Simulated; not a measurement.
Single-point calculation of Pd

The run: single-point calculation of Pd (P6/mmm, 1 atom in the cell). Method and program: DFT, PBE, all-electron PAW with datasets made for the crystal, scalar-relativistic, no spin polarisation.

It belongs to a series of runs on one base structure; here: volume scaled by 0.45, crystal datasets. Figures and captions count atoms from 1; the log counts them from 0 in places.

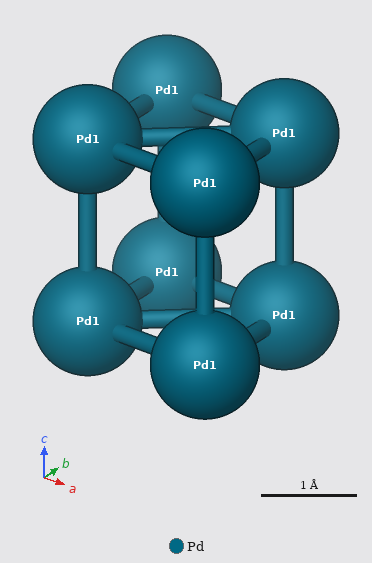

*The structure as given in the input (ball-and-stick view of the cell of the calculation, seen slightly off an axis; atoms are numbered from 1 in the order of the input).*

Near neighbours in the crystal (not all of them lie inside the picture): Pd has 8 Pd at 1.99 to 2.08 Å.

### Input
```yaml
crystal:
  lattice:
    - [2.0827747864, 0.0, 0.0]
    - [-1.0413873932, 1.8037358754, 0.0]
    - [0.0, 0.0, 1.9900993536]
  atoms:
    - { symbol: Pd, position: [0.0, 0.0, 0.0] }
kpoints:
  mp_grid: { grid: [16, 16, 15] }
scf:
  occupations: { method: fermi_dirac, width: 0.08 }
hamiltonian:
  xc: pbe
  pseudopotentials: { kind: all_electron, datasets: crystal }
output:
  forces: true
  stress: true
  eigenvalues: true
```

Run on 1 thread of Arm Neoverse V1, 24 GiB of memory available, shared host.

Command:
```bash
dft run input.yaml --threads 1 --pin off --max-ram 2048MiB --backend cpu --events-out ev --progress --plain --runs-dir out
```

### Output
```
hamiltonian.pseudopotentials.datasets: crystal makes datasets for this crystal and solves the spheres of its atoms anew in each pass: cutoff 600.0 eV, the density's 2400.0 eV; recipe 16d412427f90.33, for an error of 0.50 meV an atom under PBE, 0.5 meV for the cell; an energy difference from a run of another recipe may be off by several times the error for the cell, under r2SCAN by more, where some 0.1 meV an atom stays at smaller errors; Pd in spheres of 0.995 Å, 18 of its electrons in bands
Engine: dft, aarch64-unknown-linux-gnu
Pseudopotentials: kind: all_electron
Pseudopotential: Pd, paw, valence charge 18, recommended cutoff 600 eV (normal), crystal/all_electron/pbe/scalar/gaussian/Pd, Koelling and Harmon's equation, gaussian nucleus
Functional definition: PBE
  parameter kappa = 0.804
  parameter beta = 0.06672455060314922
  exchange = pbe_x(kappa = kappa, mu = beta*pi^2/3)
  correlation = pbe_c(beta = beta)
Crystal: 1 atoms, lattice volume = 7.476 Å³
Basis set: ecut = 600 eV, 241 PW (Γ), exchange–correlation on 36×36×32 points (8 copies of the dense FFT grid, shifted against one another)
Bands: 13, of which v1, the nominal top of the filled ones, is band 9 counted from 1 (8 counted from 0)
Symmetry: 24 space group operations
Space group: P6/mmm (ITA 191), of the structure as read, at distance tolerance 2.0e-5 Å
k-points: 240 of 3840
Non-local potential: Pd, projectors of the file, l = 0: 2, l = 1: 2, l = 2: 1
PAW form: soft (Blöchl's): semilocal exchange-correlation on the pseudo side does not see the compensation charge
PAW one-centre angular grid: Pd, 590 points (default); XC on its mesh's 1769 points in the sphere
Initial density: superposition of atomic densities (neutral atoms: chi_scale 0, normalization atom)
Initial wavefunctions: pseudopotential atomic-orbital guess
Functional: x = pbe(κ = 0.804, μ = 0.2195149727645171), c = pbe(β = 0.06672455060314922)
iter 1 solved again at ethr=4.67e-4 eV; its pass at ethr=1.00e-1 eV (dr2=8.40e-2 eV) is discarded
SCF iter   1: F=—  HF=-137294.863343 eV  |F-HF|=—  |Δ(HF+E_count)|=         —  Δρ=7.16e-2  dr2=7.84e-2  ethr=4.67e-4  ⟨swp⟩=3.4  Hψ=18524  notcnv=0
preconditioner: auto → none  [metal: Δε(μ)=0.032 eV  Ē_g=24.545 eV  σ=0.080 eV  W_gap=0.10  n_scr=2 (ndim 8)  ℏωp=42.9 eV  f_vac=0.000  D(μ)=0.35/eV (n_scr^D=0)  sad-step TF]
SCF iter   2: F=—  HF=-137294.872029 eV  |F-HF|=—  |Δ(HF+E_count)|=   8.69e-3  Δρ=4.24e-2  dr2=2.66e-2  ethr=4.36e-4  ⟨swp⟩=2.1  Hψ=6184  notcnv=0  defer=8
iter 3 solved again at ethr=6.86e-6 eV; its pass at ethr=1.48e-4 eV (dr2=1.24e-3 eV) is discarded
SCF iter   3: F=—  HF=-137294.882700 eV  |F-HF|=—  |Δ(HF+E_count)|=   1.07e-2  Δρ=5.07e-3  dr2=1.24e-3  ethr=6.86e-6  ⟨swp⟩=2.0  Hψ=13144  notcnv=0  defer=6
SCF iter   4: F=—  HF=-137294.882132 eV  |F-HF|=—  |Δ(HF+E_count)|=   5.68e-4  Δρ=3.40e-3  dr2=4.38e-4  ethr=6.86e-6  ⟨swp⟩=3.0  Hψ=6977  notcnv=0
SCF iter   5: F=—  HF=-137294.882022 eV  |F-HF|=—  |Δ(HF+E_count)|=   1.09e-4  Δρ=6.45e-4  dr2=1.91e-5  ethr=2.43e-6  ⟨swp⟩=3.0  Hψ=7761  notcnv=0
SCF iter   6: F=—  HF=-137294.881970 eV  |F-HF|=—  |Δ(HF+E_count)|=   5.20e-5  Δρ=1.67e-4  dr2=1.29e-6  ethr=1.06e-7  ⟨swp⟩=2.3  Hψ=5394  notcnv=0
SCF iter   7: F=—  HF=-137294.881971 eV  |F-HF|=—  |Δ(HF+E_count)|=   5.50e-7  Δρ=3.50e-5  dr2=1.37e-8  ethr=7.14e-9  ⟨swp⟩=3.0  Hψ=6149  notcnv=0
SCF iter   8: F=-137294.881971 eV  HF=-137294.881971 eV  |F-HF|=4.07e-10  |Δ(HF+E_count)|=   1.51e-8  Δρ=6.94e-6  dr2=5.34e-10  ethr=7.62e-11  ⟨swp⟩=3.0  Hψ=6542  notcnv=0
SCF 1 converged in 8 iterations: F = -137294.881973 eV  dr2 = 5.34e-10
  Residual-converged pass: ⟨swp⟩=2.5  Hψ=5343  notcnv=0  max |occ|·‖R‖ = 3.7e-6 eV (tolerance 3.7e-6 eV)  dr2=5.47e-10  dr2_onsite=3.07e-9  max |Δocc| = 9.8e-11
  greatest PAW one-centre occupation: 0.994 electrons in one spin orbital (limit 2), on the Pd atom at site 0 (counted from 0), in its partial waves of l = 0
SCF converged after 8 iterations
Free energy (F): -137294.881973 eV
Harris-Foulkes:  -137294.881973 eV  (|F-HF|=4.07e-10)
Internal energy: -137294.875059 eV  (E = F + TS)
E sigma→0 (E₀):  -137294.878516 eV
Entropy (-TS):   -0.006914 eV (-6.914 meV/atom)
Past the cutoff: the bands carry plane waves up to 1.75 times it, of which those up to 1.5 times it add -0.000303 eV an atom, each by itself; the spheres take 0.000153 eV an atom off the energy for waves past 1.75 times it
By the cutoff:   a pressure is off by up to 0.008 GPa (1.2 times the spheres' own share and the shells' term, over an atom's volume, and 0.004 GPa: a bound that held against runs at twice the plane waves)
Past the cutoffs: a stress includes 0.0019 GPa for waves and charges beyond them, in addition to the slope of what the spheres take
In the spheres:  the bands' charges fall short by 5.5e-7 e at most (sound up to 1e-3)
Fermi energy:    49.790056 eV
--- Per-component energies (eV) ---
  E_band       = 318.874524
  E_kinetic    = 792.093798
  E_local      = -895.937360  (includes V_loc(G=0)·N_el)
  E_nonlocal   = 89.449834
  E_hartree    = 517.529010
  E_xc         = -233.577462
  E_vxc        = -305.401736  (∫ρ·V_xc dr)
  E_paw        = -138141.363919  (= ΣΔE_a)
  E_vpaw       = -4385.180640  (= ΣTr[D̂ρ^β])
  E_ewald      = -3411.862131
  E_smearing   = -0.006914  (= −TS)
  E_closure    = 3988.793171  (closes the sum)
  Σ components = -137294.881973   (vs F -137294.881973, Δ=0.00e0)
  The terms above E_closure are by the made datasets' own strengths, without shells solved beside the bands.
--- Forces (eV/Å), atoms counted from 1 ---
  atom   1  Pd    -0.00000000     0.00000000     0.00000000
  max |Σ_I F_I| component: 8.22e-33 eV/Å
--- Stress (GPa, compression-positive) ---
      886.771448       0.000000       0.000000
        0.000000     886.771448       0.000000
        0.000000       0.000000     886.747824
  P = ⅓ Tr σ = 886.7636 GPa (8867.636 kbar)
--- Band table (eV; the first three rows and the last of 240) ---
  k-point 0: bands = ["-39.3676", "-2.4906", "-2.4887", "-2.4887", "35.1529", "36.4929", "41.0267", "41.0267", "50.2494", "50.2494", "63.8113"]
  k-point 1: bands = ["-39.3335", "-2.7156", "-2.4705", "-2.4705", "35.4298", "36.8101", "41.0777", "41.0777", "49.9406", "49.9406", "63.9418"]
  k-point 2: bands = ["-39.2360", "-3.3338", "-2.4188", "-2.4188", "35.9989", "37.9365", "41.2241", "41.2241", "49.1187", "49.1187", "64.3270"]
  k-point 239: bands = ["-37.3887", "-5.9244", "-5.3580", "-4.8495", "35.7154", "36.9436", "42.6454", "44.3235", "52.1493", "66.1983", "68.3306"]
```

### Results in brief

```json
{"quantity": "outcome", "value": "converged"}
{"quantity": "space group (tolerance 0.01 Å)", "value": "P6/mmm (191)"}
{"quantity": "electrons in bands (core shells apart)", "value": "18"}
{"quantity": "free energy", "value": "−137294.8820 eV"}
{"quantity": "Fermi energy", "value": "49.790 eV"}
{"quantity": "pressure", "value": "886.76 GPa"}
{"quantity": "largest force (length of the vector)", "value": "under 0.001 eV/Å"}
{"quantity": "wall time", "value": "15 s"}
{"quantity": "peak memory", "value": "0.51 GiB"}
```

### Notes

The cell is under a pressure of 887 GPa at this level, so it is not at its equilibrium volume.
